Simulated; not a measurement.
# Free surface of ionic liquid BMIM+ Cl- with water at 400 K: density of states

Free surface of ionic liquid BMIM+ Cl- with water at 400 K. The cell, 119 atoms, is a snapshot of molecular dynamics with a classical force field. Computed with PBE (a plane-wave cutoff of 420 eV and the Γ point alone). The curves show what each element contributes.

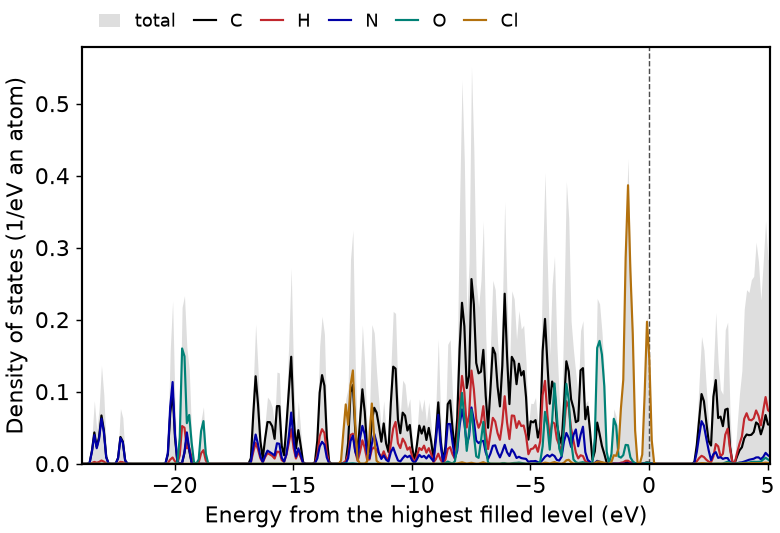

The gap between the highest filled and the lowest empty level is 2.1 eV. Only the Γ point was run; other k-points may narrow this a little. The uppermost 1.5 eV of filled states are mostly Cl p (about 90 %). In the first eV above the gap, C p has the largest share (about 55 %). The coloured curves come from projections on atomic orbitals, which miss part of the empty states. PBE as a rule gives too small a gap. Another cell of the same composition would give somewhat different levels, above all at the edges of the gap, where single levels can stand apart from the rest.

Measured cost: 23 s on 4 threads of Arm Neoverse V1, shared host (SCF and DOS, PBE+D3(BJ), H70C32N8Cl4O5, 119 atoms, k-mesh 1×1×1, cutoff 420 eV).
